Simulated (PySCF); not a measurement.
## C$_{7}$H$_{6}$ClF: a changed input and its effect

System: C$_{7}$H$_{6}$ClF.
Method of the first run: GIAO PBE0/6-31G NMR shielding, non-relativistic, gas phase (PySCF 2.14.0).

The geometry comes from this level: GFN2-xTB. Text and figures count atoms from 1; the logs count them from 0 in places.

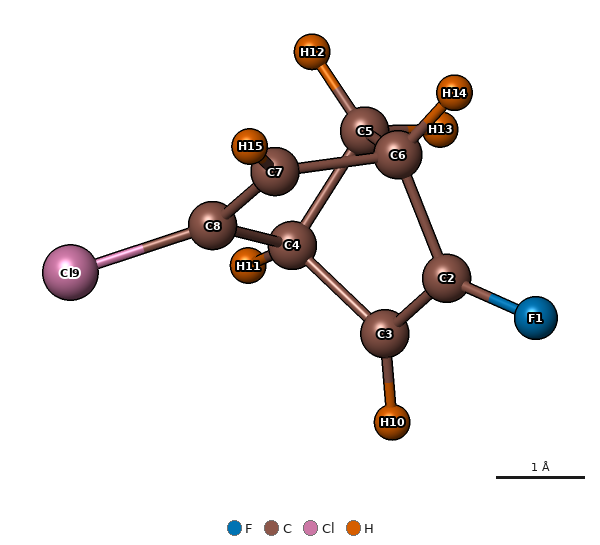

Figure 1. The structure as given in the input (ball-and-stick view, seen at a tilt; atoms are numbered from 1 in the order of the input). Bond lengths as drawn: C–C 1.32 to 1.54 Å, C–Cl 1.70 Å, C–F 1.33 Å and C–H 1.07 to 1.09 Å.

### The input, the first run
```
{"job": {"kind": "nmr", "xc": "PBE0", "basis": "6-31G", "pop": true}, "charge": 0, "multiplicity": 1}
F     -2.404821     0.983807     1.024186
C     -1.311156     0.609098     0.358446
C     -0.605985     1.281838    -0.538122
C      0.552153     0.364895    -0.908807
C     -0.162568    -0.998681    -0.836728
C     -0.653190    -0.740686     0.601365
C      0.681338    -0.422849     1.264878
C      1.396105     0.234604     0.358797
Cl     2.954741     0.904479     0.490155
H     -0.750060     2.272870    -0.917199
H      1.092289     0.620897    -1.814040
H      0.515729    -1.846695    -0.913319
H     -0.970334    -1.098888    -1.559820
H     -1.267583    -1.489472     1.090338
H      0.928927    -0.667227     2.277958
```

The first line tells a small driver script what to run in PySCF; the rest is the geometry in Å.

Command:
```bash
OMP_NUM_THREADS=1 python <driver script> task.json out
```

Hardware: 1 CPU thread, shared host.

### Output (the first run)
```
coarse grid: 14032 points
cycle   1  E = -829.6265600599  dE =  1.851e+00  |g| = 5.098e-01  |ddm| = 4.108e+00
cycle   2  E = -829.5840409050  dE =  4.252e-02  |g| = 6.992e-01  |ddm| = 1.252e+00
cycle   3  E = -829.6854494076  dE = -1.014e-01  |g| = 6.321e-02  |ddm| = 6.523e-01
cycle   4  E = -829.6864193630  dE = -9.700e-04  |g| = 2.835e-02  |ddm| = 1.230e-01
cycle   5  E = -829.6866034869  dE = -1.841e-04  |g| = 9.101e-03  |ddm| = 3.962e-02
cycle   6  E = -829.6866215579  dE = -1.807e-05  |g| = 2.080e-03  |ddm| = 1.195e-02
cycle   7  E = -829.6866224507  dE = -8.928e-07  |g| = 9.393e-04  |ddm| = 3.625e-03
final grid: 134040 points
cycle   8  E = -829.6227166286  dE = -1.864e-05  |g| = 8.431e-03  |ddm| = 3.292e-02
cycle   9  E = -829.6227032333  dE =  1.340e-05  |g| = 1.167e-02  |ddm| = 2.691e-02
cycle  10  E = -829.6227345435  dE = -3.131e-05  |g| = 1.069e-03  |ddm| = 1.641e-02
cycle  11  E = -829.6227347709  dE = -2.274e-07  |g| = 1.991e-04  |ddm| = 1.364e-03
cycle  12  E = -829.6227347778  dE = -6.942e-09  |g| = 1.066e-04  |ddm| = 3.609e-04
cycle  13  E = -829.6227347804  dE = -2.590e-09  |g| = 3.757e-05  |ddm| = 1.418e-04
cycle  14  E = -829.6227347808  dE = -3.715e-10  |g| = 7.953e-06  |ddm| = 5.375e-05
converged SCF energy = -829.6227347808

GIAO shielding tensors (ppm)
atom      isotropic    diamagn.    paramagn.     s11        s22        s33       span
  0 F      294.071     468.756    -174.685    182.161    251.851    448.202    266.042
  1 C       20.436     251.281    -230.846    -86.334     71.893     75.748    162.082
  2 C       88.888     257.897    -169.009      1.790     93.618    171.257    169.467
  3 C      145.771     251.109    -105.338    134.331    144.272    158.711     24.381
  4 C      127.239     247.115    -119.876    110.642    132.214    138.863     28.221
  5 C      149.811     252.092    -102.281    144.700    147.799    156.934     12.234
  6 C       69.544     257.708    -188.164    -35.453     84.594    159.492    194.945
  7 C       41.720     265.838    -224.117    -71.035     81.658    114.539    185.574
  8 Cl     805.835    1143.804    -337.970    608.516    854.368    954.620    346.104
  9 H       26.963      29.892      -2.929     25.594     27.088     28.209      2.615
 10 H       30.088      31.919      -1.831     26.473     28.899     34.893      8.420
 11 H       30.222      31.455      -1.234     26.891     27.860     35.914      9.023
 12 H       30.187      31.271      -1.084     26.505     27.654     36.402      9.897
 13 H       29.900      31.808      -1.908     26.680     27.653     35.367      8.687
 14 H       26.254      30.278      -4.024     24.340     25.914     28.509      4.169
```

The input of the second run differs as follows (lines with − go, lines with + come):
```diff
-"basis": "6-31G"
-"pop": true
+"basis": "pcSseg-1"
```

Predict how the results change.

The total energy of the second run is 44.7 kcal/mol lower, which measures the change of basis and not a stability. The HOMO goes from −6.45 to −6.58 eV. The LUMO goes from −0.28 to −0.61 eV. The dipole moment goes from 1.61 to 1.46 D. Of all shieldings, the largest change is that of Cl9, by −62.0 ppm. The number of SCF iterations is the same. The basis functions go from 97 to 190.

### Output (the second run)
```
coarse grid: 14032 points
cycle   1  E = -829.5793635917  dE =  1.722e+00  |g| = 5.091e-01  |ddm| = 3.759e+00
cycle   2  E = -829.5488227645  dE =  3.054e-02  |g| = 6.559e-01  |ddm| = 8.841e-01
cycle   3  E = -829.6312268426  dE = -8.240e-02  |g| = 8.116e-02  |ddm| = 5.037e-01
cycle   4  E = -829.6326022015  dE = -1.375e-03  |g| = 3.688e-02  |ddm| = 1.139e-01
cycle   5  E = -829.6328871056  dE = -2.849e-04  |g| = 8.464e-03  |ddm| = 3.903e-02
cycle   6  E = -829.6328991300  dE = -1.202e-05  |g| = 3.229e-03  |ddm| = 1.039e-02
cycle   7  E = -829.6329010777  dE = -1.948e-06  |g| = 9.017e-04  |ddm| = 3.436e-03
final grid: 134040 points
cycle   8  E = -829.6940022479  dE = -4.346e-05  |g| = 9.323e-03  |ddm| = 4.930e-02
cycle   9  E = -829.6939794485  dE =  2.280e-05  |g| = 1.402e-02  |ddm| = 2.420e-02
cycle  10  E = -829.6940221006  dE = -4.265e-05  |g| = 1.553e-03  |ddm| = 1.481e-02
cycle  11  E = -829.6940224689  dE = -3.683e-07  |g| = 6.319e-04  |ddm| = 1.869e-03
cycle  12  E = -829.6940225581  dE = -8.919e-08  |g| = 1.885e-04  |ddm| = 7.269e-04
cycle  13  E = -829.6940225661  dE = -7.981e-09  |g| = 3.967e-05  |ddm| = 1.896e-04
cycle  14  E = -829.6940225664  dE = -2.819e-10  |g| = 1.241e-05  |ddm| = 4.520e-05
converged SCF energy = -829.6940225664

GIAO shielding tensors (ppm)
atom      isotropic    diamagn.    paramagn.     s11        s22        s33       span
  0 F      284.210     470.672    -186.462    175.681    243.991    432.957    257.276
  1 C       -9.011     249.671    -258.683   -128.136     46.477     54.626    182.762
  2 C       70.432     254.751    -184.319    -24.649     78.500    157.445    182.095
  3 C      128.977     244.839    -115.861    117.106    127.772    142.054     24.949
  4 C      108.810     243.355    -134.545     95.447    113.215    117.767     22.320
  5 C      133.011     248.637    -115.627    127.815    131.817    139.400     11.585
  6 C       45.697     248.941    -203.244    -74.301     65.904    145.488    219.789
  7 C       17.424     253.456    -236.032   -112.446     63.663    101.055    213.502
  8 Cl     743.812    1145.572    -401.760    527.926    777.956    925.553    397.627
  9 H       25.702      30.572      -4.870     24.188     25.477     27.442      3.254
 10 H       28.729      31.215      -2.486     25.265     27.889     33.033      7.767
 11 H       29.227      29.376      -0.149     25.960     26.878     34.842      8.882
 12 H       29.181      29.344      -0.163     25.861     26.515     35.166      9.306
 13 H       28.557      30.578      -2.020     25.398     26.636     33.638      8.240
 14 H       24.925      31.092      -6.167     22.361     24.298     28.116      5.755
```

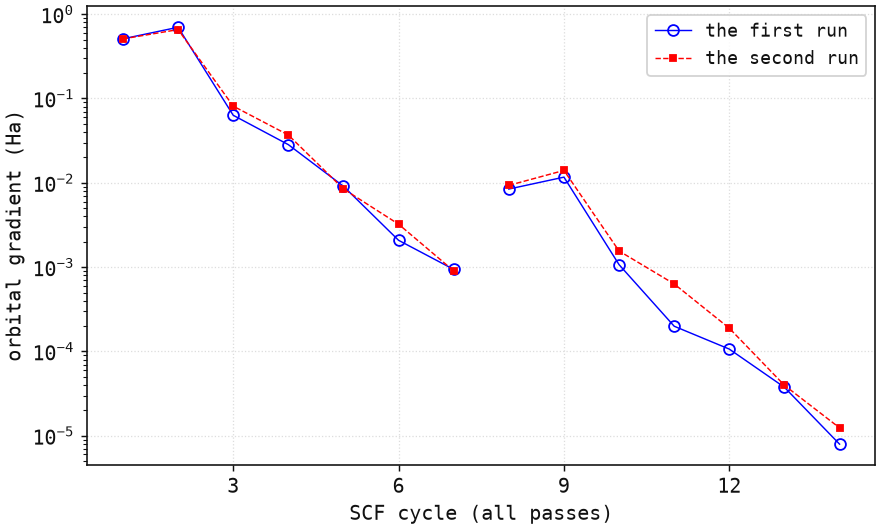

Figure 2. Convergence of the two runs: orbital gradient against the SCF cycle. A break in a curve parts two SCF passes (coarse and final grid). The first run takes 14 cycles in all, and the second run takes 14.

### The two runs side by side

| quantity | the first run | the second run |
| --- | --- | --- |
| outcome | converged | converged |
| total energy (hartree) | −829.622735 | −829.694023 |
| HOMO (eV) | −6.45 | −6.58 |
| LUMO (eV) | −0.28 | −0.61 |
| dipole moment (D) | 1.61 | 1.46 |
| shielding of C2 (ppm) | 20.4 | −9.0 |
| shielding of C3 (ppm) | 88.9 | 70.4 |
| shielding of C5 (ppm) | 127.2 | 108.8 |
| shielding of C6 (ppm) | 149.8 | 133.0 |
| shielding of C7 (ppm) | 69.5 | 45.7 |
| shielding of C8 (ppm) | 41.7 | 17.4 |
| shielding of Cl9 (ppm) | 805.8 | 743.8 |
| SCF iterations | 14 | 14 |
| basis functions | 97 | 190 |
| wall time (shared host) | 13 s | 35 s |

Hardware for the timed runs behind this: one thread of Arm Neoverse V1. The machines were shared with other jobs.
